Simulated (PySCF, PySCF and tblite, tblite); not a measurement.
# C₄H₆O₂: telling isomers apart by computed NMR, part 3 of 4

PySCF and tblite. Atoms count from 0. The steps go on from the part before.

## (13) Shieldings, isomer B, conformer 3: PBE0/pcSseg-1

Job settings and geometry (Å):

```
{"job": {"xc": "PBE0", "basis": "pcSseg-1", "kind": "nmr", "pop": false}, "charge": 0, "multiplicity": 1}
C     -2.242338     0.254598     0.436914
O     -1.142838    -0.599258     0.190448
C      0.062095    -0.032921     0.172280
C      1.197526    -0.717445    -0.048919
C      2.469217    -0.024772    -0.051478
O      2.626416     1.161085     0.133083
H     -3.129459    -0.375279     0.415638
H     -2.156977     0.732771     1.416743
H     -2.322418     1.025483    -0.334702
H      0.121709     1.038781     0.345846
H      1.180376    -1.780136    -0.225395
H      3.337889    -0.683593    -0.242822
```

What it wrote:

```text
coarse grid: 10240 points
cycle   1  E = -305.8583408825  dE =  9.473e-01  |g| = 8.542e-01  |ddm| = 3.049e+00
cycle   2  E = -305.4043707000  dE =  4.540e-01  |g| = 1.712e+00  |ddm| = 2.963e+00
cycle   3  E = -305.9936744767  dE = -5.893e-01  |g| = 2.130e-01  |ddm| = 2.385e+00
cycle   4  E = -306.0014949291  dE = -7.820e-03  |g| = 1.009e-01  |ddm| = 2.495e-01
cycle   5  E = -306.0031928266  dE = -1.698e-03  |g| = 2.373e-02  |ddm| = 7.507e-02
cycle   6  E = -306.0032990279  dE = -1.062e-04  |g| = 8.712e-03  |ddm| = 2.245e-02
cycle   7  E = -306.0033141290  dE = -1.510e-05  |g| = 3.090e-03  |ddm| = 8.421e-03
cycle   8  E = -306.0033161785  dE = -2.049e-06  |g| = 9.858e-04  |ddm| = 3.031e-03
final grid: 99480 points
cycle   9  E = -306.0597622496  dE = -8.943e-06  |g| = 1.345e-02  |ddm| = 2.056e-02
cycle  10  E = -306.0596867151  dE =  7.553e-05  |g| = 2.428e-02  |ddm| = 2.807e-02
cycle  11  E = -306.0597947551  dE = -1.080e-04  |g| = 2.770e-03  |ddm| = 2.091e-02
cycle  12  E = -306.0597962497  dE = -1.495e-06  |g| = 4.025e-04  |ddm| = 2.224e-03
cycle  13  E = -306.0597962767  dE = -2.704e-08  |g| = 1.325e-04  |ddm| = 3.382e-04
cycle  14  E = -306.0597962798  dE = -3.057e-09  |g| = 5.051e-05  |ddm| = 1.480e-04
cycle  15  E = -306.0597962804  dE = -6.225e-10  |g| = 1.289e-05  |ddm| = 5.535e-05
converged SCF energy = -306.0597962804

GIAO shielding tensors (ppm)
atom      isotropic    diamagn.    paramagn.     s11        s22        s33       span
  0 C      125.657     244.965    -119.308     92.272    100.568    184.129     91.857
  1 O      206.059     396.384    -190.325     56.857    248.249    313.072    256.215
  2 C       15.352     257.582    -242.230    -72.878     19.208     99.726    172.604
  3 C       75.363     258.421    -183.057    -14.154     96.449    143.795    157.948
  4 C       -4.450     242.867    -247.318    -97.367    -17.746    101.762    199.130
  5 O     -275.176     404.154    -679.329   -843.652   -374.975    393.101   1236.753
  6 H       27.609      27.935      -0.327     24.017     25.985     32.825      8.808
  7 H       27.821      28.860      -1.039     24.766     25.746     32.952      8.186
  8 H       27.820      29.262      -1.443     24.764     25.744     32.952      8.189
  9 H       23.979      33.275      -9.296     21.673     22.403     27.860      6.186
 10 H       26.006      32.946      -6.941     22.323     25.685     30.008      7.685
 11 H       22.024      25.763      -3.739     20.197     21.660     24.216      4.019
```

Wall time 7.7 s (1 thread of Arm Neoverse V2, shared host).

This run: HOMO -7.10 eV, LUMO -1.39 eV; dipole 3.64 D.

## (14) Shieldings, isomer B, conformer 4: PBE0/pcSseg-1

Job settings and geometry (Å):

```
{"job": {"xc": "PBE0", "basis": "pcSseg-1", "kind": "nmr", "pop": false}, "charge": 0, "multiplicity": 1}
C     -2.269980     0.109890     0.165908
O     -1.087146    -0.649895     0.304949
C      0.068710    -0.009942     0.115749
C      1.260078    -0.613861     0.239319
C      2.496876     0.101460     0.018979
O      3.605633    -0.367071     0.110395
H     -2.322929     0.585648    -0.817718
H     -3.096856    -0.588827     0.275998
H     -2.337053     0.877784     0.942510
H      0.009676     1.043213    -0.152928
H      1.320633    -1.657342     0.506900
H      2.353557     1.168256    -0.255171
```

What it wrote:

```text
coarse grid: 10240 points
cycle   1  E = -305.8491563578  dE =  9.583e-01  |g| = 8.682e-01  |ddm| = 3.054e+00
cycle   2  E = -305.2850981022  dE =  5.641e-01  |g| = 1.844e+00  |ddm| = 3.540e+00
cycle   3  E = -305.9917953038  dE = -7.067e-01  |g| = 2.210e-01  |ddm| = 2.948e+00
cycle   4  E = -305.9994408511  dE = -7.646e-03  |g| = 1.275e-01  |ddm| = 2.876e-01
cycle   5  E = -306.0021892441  dE = -2.748e-03  |g| = 3.036e-02  |ddm| = 1.003e-01
cycle   6  E = -306.0023639825  dE = -1.747e-04  |g| = 1.133e-02  |ddm| = 2.993e-02
cycle   7  E = -306.0023937575  dE = -2.978e-05  |g| = 3.538e-03  |ddm| = 1.196e-02
cycle   8  E = -306.0023961028  dE = -2.345e-06  |g| = 1.114e-03  |ddm| = 3.358e-03
final grid: 99480 points
cycle   9  E = -306.0596588583  dE = -4.905e-06  |g| = 1.433e-02  |ddm| = 2.276e-02
cycle  10  E = -306.0595654456  dE =  9.341e-05  |g| = 2.657e-02  |ddm| = 3.252e-02
cycle  11  E = -306.0596956923  dE = -1.302e-04  |g| = 2.851e-03  |ddm| = 2.430e-02
cycle  12  E = -306.0596972129  dE = -1.521e-06  |g| = 4.779e-04  |ddm| = 2.359e-03
cycle  13  E = -306.0596972518  dE = -3.890e-08  |g| = 1.503e-04  |ddm| = 4.392e-04
cycle  14  E = -306.0596972563  dE = -4.502e-09  |g| = 5.933e-05  |ddm| = 2.101e-04
cycle  15  E = -306.0596972572  dE = -9.261e-10  |g| = 1.417e-05  |ddm| = 6.543e-05
converged SCF energy = -306.0596972572

GIAO shielding tensors (ppm)
atom      isotropic    diamagn.    paramagn.     s11        s22        s33       span
  0 C      125.863     244.746    -118.883     92.680    100.820    184.088     91.407
  1 O      207.768     395.677    -187.908     73.772    242.852    306.680    232.908
  2 C        9.261     257.454    -248.193    -83.509     17.909     93.382    176.891
  3 C       66.988     254.391    -187.403     -5.079     65.320    140.722    145.802
  4 C       -4.012     249.175    -253.186    -97.281     -7.041     92.288    189.569
  5 O     -327.604     393.618    -721.221   -946.952   -396.653    360.794   1307.747
  6 H       27.908      29.111      -1.202     24.827     25.934     32.964      8.137
  7 H       27.540      27.750      -0.209     24.057     25.898     32.666      8.609
  8 H       27.828      28.711      -0.883     24.607     25.811     33.068      8.461
  9 H       24.832      33.191      -8.360     22.532     23.902     28.061      5.529
 10 H       25.846      31.815      -5.969     23.653     24.503     29.383      5.731
 11 H       22.152      28.933      -6.780     20.549     21.409     24.498      3.949
```

It took 7.6 s on 1 thread of Arm Neoverse V2, shared host.

In short: HOMO -7.14 eV, LUMO -1.27 eV; dipole 5.84 D.

## (15) Boltzmann average, isomer B: properties at PBE0/pcSseg-1

Job settings and geometry (Å):

```
{"job": {"study": "conf", "smiles": "CO/C=C/C=O", "search": {"seed": 3662, "n_embed": 90, "ff_keep": 18, "window": 2.5, "nmax": 6, "temps": [250, 298.15, 350], "t_ref": 298.15, "order": 0.0005}, "level": {"nmr": {"xc": "PBE0", "basis": "pcSseg-1"}}, "kind": "conf"}, "charge": 0, "multiplicity": 1}
C     -1.883387     0.503036     0.521435
O     -1.196674    -0.716668     0.724549
C      0.055766    -0.814467     0.286528
C      0.801148     0.104442    -0.346688
C      2.160373    -0.180859    -0.753275
O      2.892051     0.590654    -1.325439
H     -2.874349     0.364563     0.948834
H     -1.375055     1.327353     1.028251
H     -1.969908     0.731023    -0.544063
H      0.457679    -1.796802     0.508461
H      0.430663     1.090314    -0.582407
H      2.502890    -1.203275    -0.492213
```

What it wrote:

```text
conformer  sym    E(xTB)   E(DFT)   G(298.15 K)  weight  dipole/D
    1     Cs      0.008    0.000    0.000   0.7589    4.123
    2     Cs      0.000    0.764    0.825   0.1885    4.553
    3     Cs      1.517    2.592    1.971   0.0272    3.645
    4     Cs      2.377    2.699    2.014   0.0254    5.838

mean shielding (ppm) by class
class atoms           250 K   298.15 K      350 K
  0 C  0             129.55    129.461    129.342
  1 O  1            193.991    194.396    194.882
  2 C  2             10.916     11.148     11.352
  3 C  3             74.919     75.115     75.226
  4 C  4             -4.106     -4.066     -4.036
  5 O  5           -314.498   -312.501   -310.727
  6 H  6,7,8         27.848     27.847     27.846
  7 H  9             24.324       24.3     24.282
  8 H  10             26.35     26.345     26.335
  9 H  11            22.097     22.092     22.088
```

The search (ETKDG and KDG, MMFF94s, GFN2-xTB) embedded 90 structures, kept 4 distinct ones after the force field and 4 after xTB; 4 were carried on (window 2.5 kcal/mol at the search's own energies). Energies: PBE0/pcSseg-1 with D3(BJ).

The conformers at 298 K:

```
no.  group  mirror pair  ΔE xTB  ΔE DFT    ΔG  weight (%)  μ (D)  C0–O1–C2–C3 (°)  C2–C3–C4–O5 (°)      A, B, C (GHz)
  1     Cs           no    0.01    0.00  0.00        75.9   4.12                0              180  14.01, 1.60, 1.45
  2     Cs           no    0.00    0.76  0.82        18.8   4.55                0                0  14.02, 1.74, 1.57
  3     Cs           no    1.52    2.59  1.97         2.7   3.65              180                0  12.93, 1.66, 1.48
  4     Cs           no    2.38    2.70  2.01         2.5   5.84              179              180  27.77, 1.34, 1.29
```

Energies in kcal/mol. ΔG holds xTB vibrations and rotation, symmetry numbers and mirror pairs.

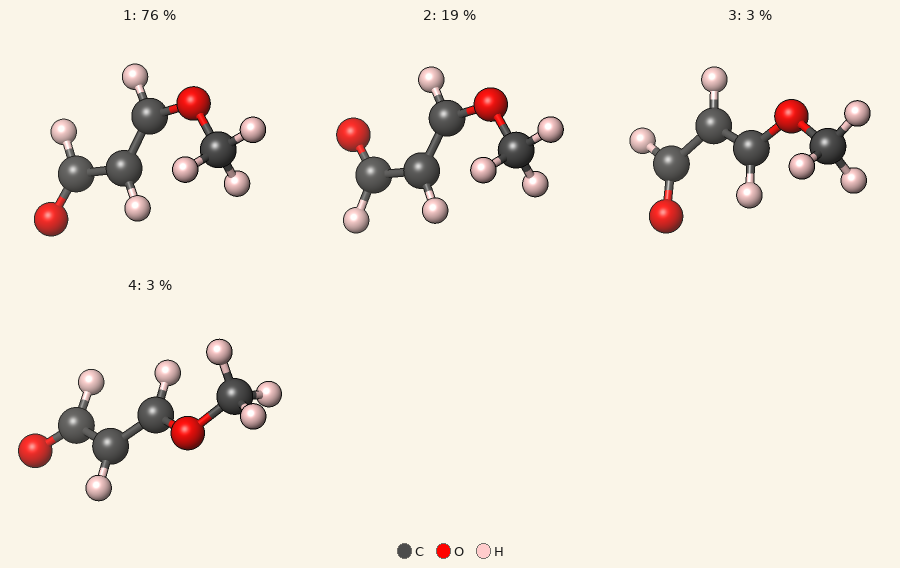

The conformers with their weights.

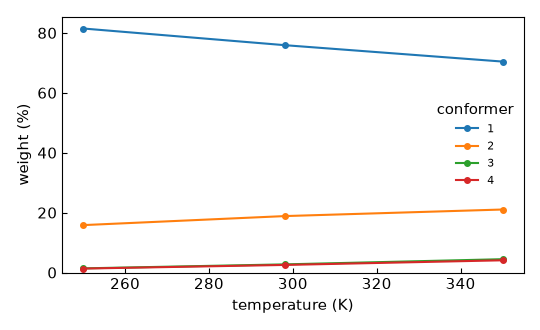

Weights against temperature.

Other ways of weighting, at the same temperature:

```
                                  scheme    1   2   3   4  mean μ (D)
                         DFT free energy   76  19   3   3        4.24
            DFT energy, symmetry counted   77  21   1   1        4.22
                        DFT energy alone   77  21   1   1        4.22
            xTB energy, symmetry counted   47  48   4   1        4.33
                         xTB free energy   46  42  10   3        4.30
                   lowest conformer only  100   0   0   0        4.12
                           equal weights   25  25  25  25        4.54
conformers found from three starts alone   94   0   3   3        4.16
```

Shifts against references run at the same level (¹H TMS 31.72, ¹³C TMS 186.9, ¹⁷O H2O 336.1 ppm of shielding), by class of atoms, at 298 K:

```
     atoms                                                  environment  no. 1  no. 2  no. 3  average
        C4                                     aldehyde carbonyl carbon  191.2  190.0  191.4    191.0
        C2                                 alkene carbon bearing oxygen  177.0  171.4  171.6    175.8
        C3                β carbon of an enol-ether or enamine type C=C  113.3  104.8  111.6    111.8
        C0                                    methyl carbon bonded to O   57.3   57.0   61.3     57.5
       H11                      hydrogen on an aldehyde carbonyl carbon   9.60   9.74   9.69     9.62
        H9                  hydrogen on an alkene carbon bearing oxygen   7.27   8.02   7.74     7.42
       H10  hydrogen on a β carbon of an enol-ether or enamine type C=C   5.38   5.22   5.71     5.37
H6, H7, H8                      hydrogen on a methyl carbon bonded to O   3.88   3.82   3.97     3.87
        O5                                              aldehyde oxygen  658.6  611.4  611.3    648.6
        O1                                                 ether oxygen  142.8  140.8  130.0    141.7
```

Effective distances for nuclear Overhauser effects, ⟨r⁻⁶⟩^(−1/6) over all pairs of two classes (Å): H9···H11 2.44; H6···H10 2.61; H10···H11 2.81; H9···H10 3.08; H6···H9 3.57.

## (16) Shieldings, isomer B, conformer 1: OPBE/pcSseg-1 in benzene

Job settings and geometry (Å):

```
{"job": {"xc": "OPBE", "basis": "pcSseg-1", "solvent": "benzene", "kind": "nmr", "pop": false}, "charge": 0, "multiplicity": 1}
C     -1.893815     0.511141     0.522200
O     -1.189817    -0.706871     0.718237
C      0.063588    -0.824631     0.287554
C      0.807428     0.098794    -0.346646
C      2.174285    -0.186205    -0.756467
O      2.889267     0.600621    -1.328114
H     -2.885048     0.365284     0.952772
H     -1.389637     1.339349     1.031195
H     -1.986065     0.741212    -0.544449
H      0.460747    -1.813956     0.513897
H      0.429301     1.086264    -0.579761
H      2.520965    -1.211686    -0.496445
```

What it wrote:

```text
coarse grid: 10240 points
cycle   1  E = -306.0680541932  dE =  7.760e-01  |g| = 8.676e-01  |ddm| = 3.089e+00
cycle   2  E = -305.1789903154  dE =  8.891e-01  |g| = 2.134e+00  |ddm| = 3.997e+00
cycle   3  E = -306.1863239153  dE = -1.007e+00  |g| = 3.728e-01  |ddm| = 3.543e+00
cycle   4  E = -306.2129011654  dE = -2.658e-02  |g| = 1.826e-01  |ddm| = 4.788e-01
cycle   5  E = -306.2178428410  dE = -4.942e-03  |g| = 8.869e-02  |ddm| = 1.820e-01
cycle   6  E = -306.2195095015  dE = -1.667e-03  |g| = 2.511e-02  |ddm| = 8.876e-02
cycle   7  E = -306.2196671337  dE = -1.576e-04  |g| = 7.738e-03  |ddm| = 2.496e-02
cycle   8  E = -306.2196798569  dE = -1.272e-05  |g| = 1.990e-03  |ddm| = 6.126e-03
cycle   9  E = -306.2196808387  dE = -9.817e-07  |g| = 7.071e-04  |ddm| = 2.560e-03
final grid: 99480 points
cycle  10  E = -306.2753675233  dE =  4.124e-06  |g| = 3.561e-02  |ddm| = 5.980e-02
cycle  11  E = -306.2741066502  dE =  1.261e-03  |g| = 8.837e-02  |ddm| = 9.274e-02
cycle  12  E = -306.2755834382  dE = -1.477e-03  |g| = 8.637e-03  |ddm| = 7.327e-02
cycle  13  E = -306.2755981733  dE = -1.474e-05  |g| = 1.767e-03  |ddm| = 7.243e-03
cycle  14  E = -306.2755986855  dE = -5.122e-07  |g| = 8.435e-04  |ddm| = 2.167e-03
cycle  15  E = -306.2755988635  dE = -1.780e-07  |g| = 2.463e-04  |ddm| = 9.839e-04
cycle  16  E = -306.2755988787  dE = -1.528e-08  |g| = 6.338e-05  |ddm| = 2.276e-04
cycle  17  E = -306.2755988797  dE = -9.361e-10  |g| = 1.037e-05  |ddm| = 5.178e-05
converged SCF energy = -306.2755988797

GIAO shielding tensors (ppm)
atom      isotropic    diamagn.    paramagn.     s11        s22        s33       span
  0 C      129.889     248.199    -118.309     99.560    110.029    180.079     80.519
  1 O      171.661     393.019    -221.358     39.995    161.849    313.140    273.145
  2 C       19.353     253.479    -234.125    -74.224     25.738    106.546    180.770
  3 C       78.211     259.635    -181.424     17.359     65.953    151.321    133.962
  4 C        5.810     247.002    -241.192    -73.464     -2.531     93.424    166.888
  5 O     -258.973     396.521    -655.494   -810.724   -320.216    354.021   1164.745
  6 H       27.222      27.935      -0.713     23.672     26.030     31.964      8.292
  7 H       27.764      30.328      -2.565     24.855     25.704     32.731      7.876
  8 H       27.763      30.328      -2.565     24.849     25.711     32.727      7.878
  9 H       24.112      30.639      -6.527     22.188     23.826     26.321      4.133
 10 H       26.075      34.565      -8.490     23.260     24.776     30.188      6.928
 11 H       21.850      27.660      -5.810     20.330     20.753     24.466      4.136
```

Run time: 7.4 s. Hardware: 1 thread of Arm Neoverse V2, shared host.

This run: HOMO -5.53 eV, LUMO -2.01 eV; dipole 4.69 D.

## (17) Shieldings, isomer B, conformer 2: OPBE/pcSseg-1 in benzene

Job settings and geometry (Å):

```
{"job": {"xc": "OPBE", "basis": "pcSseg-1", "solvent": "benzene", "kind": "nmr", "pop": false}, "charge": 0, "multiplicity": 1}
C     -2.008601    -0.238409    -0.264147
O     -0.954206    -1.189058    -0.294321
C      0.298628    -0.795358    -0.111888
C      0.756103     0.453290     0.112842
C      2.187824     0.648976     0.285005
O      3.005003    -0.242812     0.239774
H     -2.930736    -0.794558    -0.435984
H     -2.056147     0.260086     0.709852
H     -1.879678     0.511737    -1.051608
H      0.994199    -1.632272    -0.161625
H      0.104206     1.314530     0.170428
H      2.484605     1.703163     0.465660
```

What it wrote:

```text
coarse grid: 10240 points
cycle   1  E = -306.0661344187  dE =  7.808e-01  |g| = 8.682e-01  |ddm| = 3.079e+00
cycle   2  E = -305.1934722155  dE =  8.727e-01  |g| = 2.114e+00  |ddm| = 4.004e+00
cycle   3  E = -306.1859907533  dE = -9.925e-01  |g| = 3.672e-01  |ddm| = 3.533e+00
cycle   4  E = -306.2121655251  dE = -2.617e-02  |g| = 1.643e-01  |ddm| = 4.483e-01
cycle   5  E = -306.2159294223  dE = -3.764e-03  |g| = 8.131e-02  |ddm| = 1.600e-01
cycle   6  E = -306.2172639846  dE = -1.335e-03  |g| = 2.578e-02  |ddm| = 8.344e-02
cycle   7  E = -306.2174228070  dE = -1.588e-04  |g| = 8.568e-03  |ddm| = 2.599e-02
cycle   8  E = -306.2174402817  dE = -1.747e-05  |g| = 1.909e-03  |ddm| = 7.888e-03
cycle   9  E = -306.2174412061  dE = -9.244e-07  |g| = 6.883e-04  |ddm| = 2.594e-03
final grid: 99480 points
cycle  10  E = -306.2727835875  dE =  1.477e-05  |g| = 3.576e-02  |ddm| = 5.801e-02
cycle  11  E = -306.2714996761  dE =  1.284e-03  |g| = 8.909e-02  |ddm| = 9.329e-02
cycle  12  E = -306.2730006976  dE = -1.501e-03  |g| = 8.544e-03  |ddm| = 7.364e-02
cycle  13  E = -306.2730159057  dE = -1.521e-05  |g| = 1.450e-03  |ddm| = 6.996e-03
cycle  14  E = -306.2730161983  dE = -2.927e-07  |g| = 8.022e-04  |ddm| = 1.814e-03
cycle  15  E = -306.2730163432  dE = -1.448e-07  |g| = 2.761e-04  |ddm| = 9.448e-04
cycle  16  E = -306.2730163625  dE = -1.934e-08  |g| = 5.892e-05  |ddm| = 2.570e-04
cycle  17  E = -306.2730163634  dE = -8.901e-10  |g| = 1.176e-05  |ddm| = 6.221e-05
converged SCF energy = -306.2730163634

GIAO shielding tensors (ppm)
atom      isotropic    diamagn.    paramagn.     s11        s22        s33       span
  0 C      130.003     248.283    -118.280     99.623    109.661    180.725     81.102
  1 O      174.048     393.426    -219.378     46.218    156.199    319.728    273.511
  2 C       25.079     253.965    -228.887    -65.337     30.818    109.755    175.091
  3 C       85.187     261.827    -176.640      4.847     93.819    156.895    152.048
  4 C        6.951     244.748    -237.798    -77.884     -2.058    100.795    178.679
  5 O     -218.717     400.859    -619.576   -727.985   -311.105    382.939   1110.924
  6 H       27.275      28.016      -0.740     23.660     26.044     32.122      8.462
  7 H       27.811      30.479      -2.668     25.052     25.642     32.739      7.687
  8 H       27.812      30.406      -2.593     25.053     25.642     32.742      7.688
  9 H       23.531      30.952      -7.421     20.432     23.849     26.312      5.880
 10 H       26.057      34.876      -8.820     22.289     25.534     30.346      8.057
 11 H       21.735      26.525      -4.790     19.917     21.119     24.169      4.252
```

Run time: 7.4 s. Hardware: 1 thread of Arm Neoverse V2, shared host.

In short: HOMO -5.52 eV, LUMO -2.16 eV; dipole 5.02 D.

## (18) Shieldings, isomer B, conformer 3: OPBE/pcSseg-1 in benzene

Job settings and geometry (Å):

```
{"job": {"xc": "OPBE", "basis": "pcSseg-1", "solvent": "benzene", "kind": "nmr", "pop": false}, "charge": 0, "multiplicity": 1}
C     -2.253320     0.253142     0.437603
O     -1.127545    -0.576065     0.192861
C      0.080572    -0.013617     0.174069
C      1.202981    -0.724030    -0.050225
C      2.482538    -0.035461    -0.054546
O      2.610773     1.154803     0.132945
H     -3.130136    -0.394515     0.412126
H     -2.177056     0.730804     1.419983
H     -2.342629     1.023969    -0.334990
H      0.133796     1.063289     0.349774
H      1.164940    -1.790980    -0.225622
H      3.356284    -0.692024    -0.246340
```

What it wrote:

```text
coarse grid: 10240 points
cycle   1  E = -306.0628478744  dE =  7.749e-01  |g| = 8.760e-01  |ddm| = 3.095e+00
cycle   2  E = -305.2022315800  dE =  8.606e-01  |g| = 2.100e+00  |ddm| = 3.761e+00
cycle   3  E = -306.1798658462  dE = -9.776e-01  |g| = 3.975e-01  |ddm| = 3.302e+00
cycle   4  E = -306.2109728278  dE = -3.111e-02  |g| = 1.734e-01  |ddm| = 4.842e-01
cycle   5  E = -306.2150191161  dE = -4.046e-03  |g| = 9.056e-02  |ddm| = 1.743e-01
cycle   6  E = -306.2167767338  dE = -1.758e-03  |g| = 2.777e-02  |ddm| = 9.260e-02
cycle   7  E = -306.2169718108  dE = -1.951e-04  |g| = 8.795e-03  |ddm| = 2.790e-02
cycle   8  E = -306.2169894534  dE = -1.764e-05  |g| = 1.991e-03  |ddm| = 7.842e-03
cycle   9  E = -306.2169904970  dE = -1.044e-06  |g| = 6.661e-04  |ddm| = 2.649e-03
final grid: 99480 points
cycle  10  E = -306.2720620611  dE =  3.090e-05  |g| = 3.460e-02  |ddm| = 4.673e-02
cycle  11  E = -306.2708838295  dE =  1.178e-03  |g| = 8.550e-02  |ddm| = 8.825e-02
cycle  12  E = -306.2722650315  dE = -1.381e-03  |g| = 8.653e-03  |ddm| = 6.933e-02
cycle  13  E = -306.2722801462  dE = -1.511e-05  |g| = 1.434e-03  |ddm| = 6.971e-03
cycle  14  E = -306.2722804649  dE = -3.187e-07  |g| = 7.274e-04  |ddm| = 1.685e-03
cycle  15  E = -306.2722805869  dE = -1.220e-07  |g| = 2.691e-04  |ddm| = 8.767e-04
cycle  16  E = -306.2722806062  dE = -1.936e-08  |g| = 3.827e-05  |ddm| = 2.384e-04
cycle  17  E = -306.2722806065  dE = -3.173e-10  |g| = 1.255e-05  |ddm| = 4.019e-05
converged SCF energy = -306.2722806065

GIAO shielding tensors (ppm)
atom      isotropic    diamagn.    paramagn.     s11        s22        s33       span
  0 C      126.238     245.620    -119.382     93.359    100.354    185.000     91.641
  1 O      179.441     395.581    -216.140     23.164    215.863    299.297    276.133
  2 C       23.762     257.143    -233.381    -49.835     19.451    101.670    151.505
  3 C       80.999     257.722    -176.723      0.934     96.279    145.784    144.850
  4 C        6.203     244.365    -238.162    -76.519     -5.879    101.007    177.526
  5 O     -221.543     404.376    -625.918   -739.180   -306.761    381.314   1120.494
  6 H       27.394      27.840      -0.446     23.985     25.822     32.374      8.389
  7 H       27.527      28.691      -1.164     24.597     25.472     32.514      7.917
  8 H       27.527      29.123      -1.597     24.596     25.470     32.515      7.920
  9 H       23.795      33.100      -9.305     21.494     22.540     27.352      5.857
 10 H       25.783      32.983      -7.200     22.385     25.669     29.296      6.912
 11 H       21.771      25.680      -3.908     20.067     21.085     24.161      4.094
```

It took 7.2 s on 1 thread of Arm Neoverse V2, shared host.

In short: HOMO -5.50 eV, LUMO -2.21 eV; dipole 4.17 D.

(Part 3 of 4 ends here.)
